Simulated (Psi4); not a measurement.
# FNO-CCSD(T)/def2-TZVP (occ tolerance 1e-06, sweep point 6) run of NaSH (SMILES [Na][SH])

What is the energy change on altering one bond length of NaSH at FNO-CCSD(T)/def2-TZVP (occ tolerance 1e-06, sweep point 6)? The job is set up through a Python script.

Program for the calculation: Psi4 1.11.

## (1) The system as given

NaSH has 3 atoms, charge 0, and is taken as a singlet. SMILES: `[Na][SH]`. Geometry: relaxed at PBE0-D4/def2-TZVP.

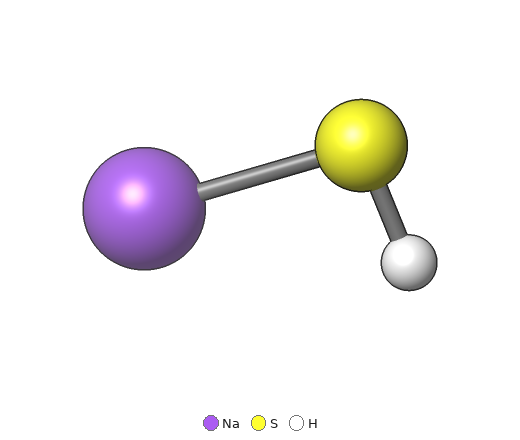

Viewed from a chosen angle; sodium purple, sulfur yellow, hydrogen white.

## (2) A single-point energy at FNO-CCSD(T)/def2-TZVP (occ tolerance 1e-06, sweep point 6)

File run.py:

```python
import psi4

psi4.set_memory(1600000000)
psi4.set_num_threads(1)
psi4.core.set_output_file('run.log', False)

m = psi4.geometry("""
Na     1.522800    -0.206700     0.802700
S     -0.548100     0.679300    -0.223400
H     -0.985700    -0.537400    -0.592500
symmetry c1
""")

options = {'basis': 'def2-TZVP', 'puream': True, 'scf_type': 'pk', 'num_frozen_docc': 6, 'occ_tolerance': 1e-06}
psi4.set_options(options)

result = psi4.energy("fno-ccsd(t)")
print(f'fno-ccsd(t) energy: {result:.10f} Eh')
```

Started as:

```bash
$ python run.py
```

run.log:

```text
=> Loading Basis Set <=

    Name: DEF2-TZVP
    Role: ORBITAL
    Keyword: BASIS

         ---------------------------------------------------------
                                   SCF
                              RHF Reference
                        1 Threads,   1525 MiB Core
         ---------------------------------------------------------

  ==> Geometry <==

    Molecular point group: c1
    Full point group: Cs

    Geometry (in Angstrom), charge = 0, multiplicity = 1:

       Center              X                  Y                   Z               Mass
    ------------   -----------------  -----------------  -----------------  -----------------
         NA           1.371031680823    -0.502432336651     0.000000000000    22.989769282000
         S           -0.938593646694     0.387587251049    -0.000000000000    31.972071174400
         H           -1.499187950458    -0.834632650028    -0.000000000000     1.007825032230

  Running in c1 symmetry.

  Rotational constants: A =      9.60343  B =      0.20262  C =      0.19843 [cm^-1]
  Rotational constants: A = 287903.69525  B =   6074.34959  C =   5948.83775 [MHz]
  Nuclear repulsion =   45.938957895791965

  Charge       = 0
  Multiplicity = 1
  Electrons    = 28
  Nalpha       = 14
  Nbeta        = 14

  ==> Algorithm <==

  SCF Algorithm Type is PK.
  DIIS enabled.
  MOM disabled.
  Fractional occupation disabled.
  Guess Type is SAD.
  Energy threshold   = 1.00e-08
  Density threshold  = 1.00e-08
  Integral threshold = 1.00e-12

  ==> Primary Basis <==

  Basis Set: DEF2-TZVP
    Blend: DEF2-TZVP
    Number of shells: 29
    Number of basis functions: 75
    Number of Cartesian functions: 83
    Spherical Harmonics?: true
    Max angular momentum: 3

  ==> Integral Setup <==

  Using in-core PK algorithm.
   Calculation information:
      Number of atoms:                   3
      Number of AO shells:              29
      Number of primitives:             58
      Number of atomic orbitals:        83
      Number of basis functions:        75

      Integral cutoff                 1.00e-12
      Number of threads:                 1

  Performing in-core PK
  Using 8125350 doubles for integral storage.
  We computed 88580 shell quartets total.
  Whereas there are 94830 unique shell quartets.

  ==> DiskJK: Disk-Based J/K Matrices <==

    J tasked:                  Yes
    K tasked:                  Yes
    wK tasked:                  No
    Memory [MiB]:             1144
    Schwarz Cutoff:          1E-12

  Minimum eigenvalue in the overlap matrix is 9.6935222558E-03.
  Reciprocal condition number of the overlap matrix is 2.1076643708E-03.
    Using symmetric orthogonalization.

  ==> Pre-Iterations <==

  SCF Guess: Superposition of Atomic Densities via on-the-fly atomic UHF (no occupation information).

   -------------------------
    Irrep   Nso     Nmo
   -------------------------
     A         75      75
   -------------------------
    Total      75      75
   -------------------------

  ==> Iterations <==

                        Total Energy        Delta E     RMS |[F,P]|

   @RHF iter SAD:  -559.50151878467716   -5.59502e+02   0.00000e+00
   @RHF iter   1:  -559.93858341523503   -4.37065e-01   4.84791e-03 ADIIS/DIIS
   @RHF iter   2:  -560.00083965695319   -6.22562e-02   2.25961e-03 ADIIS/DIIS
   @RHF iter   3:  -560.01171166505833   -1.08720e-02   2.39071e-04 ADIIS/DIIS
   @RHF iter   4:  -560.01223551755140   -5.23852e-04   7.53938e-05 DIIS
   @RHF iter   5:  -560.01230377517754   -6.82576e-05   1.70978e-05 DIIS
   @RHF iter   6:  -560.01230671038900   -2.93521e-06   4.17985e-06 DIIS
   @RHF iter   7:  -560.01230693350453   -2.23116e-07   1.31641e-06 DIIS
   @RHF iter   8:  -560.01230696529797   -3.17934e-08   3.64648e-07 DIIS
   @RHF iter   9:  -560.01230696765947   -2.36150e-09   8.68580e-08 DIIS
   @RHF iter  10:  -560.01230696775792   -9.84528e-11   2.81676e-08 DIIS
   @RHF iter  11:  -560.01230696776770   -9.77707e-12   6.70070e-09 DIIS
  Energy and wave function converged.

  ==> Post-Iterations <==

    Orbital Energies [Eh]
    ---------------------

    Doubly Occupied:

       1A    -91.842714     2A    -40.492793     3A     -8.847893
       4A     -6.529620     5A     -6.528349     6A     -6.528088
       7A     -2.814972     8A     -1.537537     9A     -1.537268
      10A     -1.536910    11A     -0.837109    12A     -0.441990
      13A     -0.301171    14A     -0.284194

    Virtual:

      15A     -0.013798    16A      0.043307    17A      0.049832
      18A      0.077139    19A      0.100697    20A      0.209455
      21A      0.217418    22A      0.227834    23A      0.247855
      24A      0.262437    25A      0.281734    26A      0.289448
      27A      0.307943    28A      0.370215    29A      0.437186
      30A      0.529242    31A      0.565050    32A      0.620511
      33A      0.627809    34A      0.683083    35A      0.711324
      36A      0.735317    37A      0.917026    38A      1.057836
      39A      1.203023    40A      1.204436    41A      1.210462
      42A      1.210599    43A      1.292197    44A      1.429869
      45A      1.441806    46A      1.442091    47A      1.732473
      48A      1.764823    49A      1.836214    50A      1.878268
      51A      1.941515    52A      1.950969    53A      1.981319
      54A      2.036538    55A      2.062630    56A      2.092900
      57A      2.134524    58A      2.155372    59A      2.228947
      60A      2.298612    61A      2.375920    62A      2.553852
      63A      2.566400    64A      3.006077    65A      3.275066
      66A      3.927333    67A      6.157493    68A      6.158787
      69A      6.172277    70A      6.175810    71A      6.237554
      72A      9.647321    73A      9.696479    74A      9.722768
      75A     19.467209

    Final Occupation by Irrep:
              A
    DOCC [    14 ]
    NA   [    14 ]
    NB   [    14 ]

  @RHF Final Energy:  -560.01230696776770

   => Energetics <=

    Nuclear Repulsion Energy =             45.9389578957919653
    One-Electron Energy =                -871.7813115435367308
    Two-Electron Energy =                 265.8300466799771584
    Total Energy =                       -560.0123069677675858

Computation Completed

Properties will be evaluated at   0.000000,   0.000000,   0.000000 [a0]

Properties computed using the SCF density matrix

 Multipole Moments:

 ------------------------------------------------------------------------------------
     Multipole            Electronic (a.u.)      Nuclear  (a.u.)        Total (a.u.)
 ------------------------------------------------------------------------------------

 L = 1.  Multiply by 2.5417464519 to convert [e a0] to [Debye]
 Dipole X            :          5.9261406           -2.7123954            3.2137452
 Dipole Y            :         -1.1475594           -0.3023417           -1.4499011
 Dipole Z            :          0.0000000           -0.0000000            0.0000000
 Magnitude           :                                                    3.5256732

 ------------------------------------------------------------------------------------

	total time  =          0 seconds =       0.00 minutes
 MINTS: Wrapper to libmints.

   Calculation information:
      Number of threads:                 1
      Number of atoms:                   3
      Number of AO shells:              29
      Number of SO shells:              29
      Number of primitives:             58
      Number of atomic orbitals:        83
      Number of basis functions:        75

      Number of irreps:                  1
      Integral cutoff                 1.00e-12
      Number of functions per irrep: [  75 ]

 OEINTS: Overlap, kinetic, potential, dipole, and quadrupole integrals
         stored in file 35.

      Computing two-electron integrals...done
      Computed 1820983 non-zero two-electron integrals.
        Stored in file 33.

        *******************************************************
        *                                                     *
        *               Frozen Natural Orbitals               *
        *                                                     *
        *******************************************************

        ==> Transform (OV|OV) integrals <==

	Presorting SO-basis two-electron integrals.
	Sorting File: SO Ints (nn|nn) nbuckets = 1
	Constructing frozen core operators
	Starting first half-transformation.
	Sorting half-transformed integrals.
	First half integral transformation complete.
	Starting second half-transformation.
	Two-electron integral transformation complete.

        ==> Build MP2 amplitudes, OPDM, and NOs <==

        OS MP2 correlation energy:            -0.261142767113
        SS MP2 correlation energy:            -0.088897727014
        MP2 correlation energy:               -0.350040494126
      * MP2 total energy:                   -560.362347461894

        Cutoff for significant NO occupancy: 1.000e-06

        No. virtuals per irrep (original):  [  61 ]
        No. virtuals per irrep (truncated): [  61 ]

        Retaining 61 of 61 virtual orbitals.

	total time  =          0 seconds =       0.00 minutes

        ==> Transform all two-electron integrals <==

	Presorting SO-basis two-electron integrals.
	Sorting File: SO Ints (nn|nn) nbuckets = 1
	Constructing frozen core operators
	Starting first half-transformation.
	Sorting half-transformed integrals.
	First half integral transformation complete.
	Starting second half-transformation.
	Two-electron integral transformation complete.

	total time  =          1 seconds =       0.02 minutes

        **********************************************************
        *                                                        *
        *                   CCSD Integral Sort                   *
        *                                                        *
        **********************************************************

        CC integral sort will use                    163.69 mb

        Number of (ab|cd) temporary files:                2
        Number of (ab|ci) temporary files:                3
        Starting temporary file number:                 270

        Initial sort........done.

        Sort (IJ|KL)........done.
        Sort (IJ|KA) 1/2....done.
        Sort (IJ|KA) 2/2....done.
        Sort (IA|JB)........done.
        Sort (IJ|AB)........done.
        Sort (IA|BC) 1/3....done.
        Sort (IA|BC) 2/3....done.
        Sort (IA|BC) 3/3....done.
        Sort (AB|CD) 1/2....done.
        Sort (AB|CD) 2/2....done.

	total time  =          0 seconds =       0.00 minutes

        *****************************************************
        *                                                   *
        *                       CCSD                        *
        *                                                   *
        *****************************************************

  ==> Input parameters <==

        Freeze core orbitals?                 yes
        Use frozen natural orbitals?          yes
        r_convergence:                  1.000e-07
        e_convergence:                  1.000e-06
        Number of DIIS vectors:                 8
        Number of frozen core orbitals:         6
        Number of active occupied orbitals:     8
        Number of active virtual orbitals:     61
        Number of frozen virtual orbitals:      0

  ==> Memory <==

        available memory =                           1525.88 mb
        minimum memory requirements for CCSD =          5.52 mb
        (T) algorithm:                                  3.90 mb (low-memory)
        memory requirements for CCSD(T) =               3.90 mb

  ==> Define tiling <==

        v(ab,cd) diagrams will be evaluated in   1 blocks.
        v(ab,ci) diagrams will be evaluated in   1 blocks over ov2.
        v(ab,ci) diagrams will be evaluated in   1 blocks over ov.

  Allocate cpu memory (    32.80 mb).....done.
  Initialize cpu memory..................done.

  ==> MP4(SDQ) <==

        1st-order doubles amplitudes...............done.
        MP2 energy.................................done.
        MP3 energy.................................done.
        2nd-order singles and doubles amplitudes...done.
        MP4(SD)....................................done.
        MP4(Q).....................................done.

  Begin singles and doubles coupled cluster iterations

   Iter  DIIS          Energy       d(Energy)          |d(T)|     time
      0   0 1   -0.3736844713   -0.3736844713    0.0119698779        0
      1   1 1   -0.3745581072   -0.0008736359    0.0054088071        0
      2   2 1   -0.3749918205   -0.0004337134    0.0028491694        1
      3   3 1   -0.3751265572   -0.0001347367    0.0016181659        0
      4   4 1   -0.3750809131    0.0000456442    0.0005862122        0
      5   5 1   -0.3750705765    0.0000103366    0.0002144413        0
      6   6 1   -0.3750739333   -0.0000033568    0.0000663119        0
      7   7 1   -0.3750757864   -0.0000018531    0.0000233587        0
      8   8 1   -0.3750758158   -0.0000000294    0.0000075191        0
      9   8 2   -0.3750756751    0.0000001407    0.0000032246        1
     10   8 3   -0.3750756300    0.0000000451    0.0000012932        0
     11   8 4   -0.3750756346   -0.0000000046    0.0000003947        0
     12   8 5   -0.3750756385   -0.0000000040    0.0000001515        0
     13   8 6   -0.3750756388   -0.0000000002    0.0000000654        0

  CCSD iterations converged!

        T1 diagnostic:                         0.009232622743
        D1 diagnostic:                         0.025445067918

        OS MP2 FNO correction:                -0.000000000000
        SS MP2 FNO correction:                -0.000000000000
        MP2 FNO correction:                   -0.000000000000

        OS MP2 correlation energy:            -0.261142767113
        SS MP2 correlation energy:            -0.088897727014
        MP2 correlation energy:               -0.350040494126
      * MP2 total energy:                   -560.362347461894

        OS MP2.5 correlation energy:          -0.273576689314
        SS MP2.5 correlation energy:          -0.088616525360
        MP2.5 correlation energy:             -0.362193214674
      * MP2.5 total energy:                 -560.374500182442

        OS MP3 correlation energy:            -0.286010611515
        SS MP3 correlation energy:            -0.088335323707
        MP3 correlation energy:               -0.374345935222
      * MP3 total energy:                   -560.386652902990

        OS MP4(SDQ) correlation energy:       -0.289214421333
        SS MP4(SDQ) correlation energy:       -0.083051948609
        MP4(SDQ) correlation energy:          -0.375728392850
      * MP4(SDQ) total energy:              -560.388035360618

        OS CCSD correlation energy:           -0.289341331425
        SS CCSD correlation energy:           -0.085734307333
        CCSD correlation energy:              -0.375075638758
      * CCSD total energy:                  -560.387382606525

  Total time for CCSD iterations:        0.85 s (user)
                                         0.26 s (system)
                                            2 s (total)

  Time per iteration:                    0.06 s (user)
                                         0.02 s (system)
                                         0.15 s (total)

	total time  =          2 seconds =       0.03 minutes

        ==> Resort (ov|vv) integrals for low-memory (T) computation <==

        *******************************************************
        *                                                     *
        *                      CCSD(T)                        *
        *                                                     *
        *******************************************************

        Using low-memory algorithm.

        num_threads:                      1
        available memory:        1525.88 mb
        memory requirements:        3.90 mb

        Number of abc combinations: 39711

        Computing (T) correction...

        % complete  total time
              10.0         0 s
              20.0         0 s
              30.0         1 s
              40.0         1 s
              50.0         1 s
              60.0         1 s
              70.0         1 s
              80.0         2 s
              90.0         2 s

        (T) energy                            -0.010920463977

        CCSD(T) correlation energy            -0.385996102734
      * CCSD(T) total energy                -560.398303070502

	total time  =          2 seconds =       0.03 minutes
```

The script printed:

```text
fno-ccsd(t) energy: -560.3983030705 Eh
```

Wall time 7.2 s (1 thread of AMD EPYC 9R45 (Zen 5), shared host); peak memory 0.43 GiB.

(Part 1 of 2 ends here.)
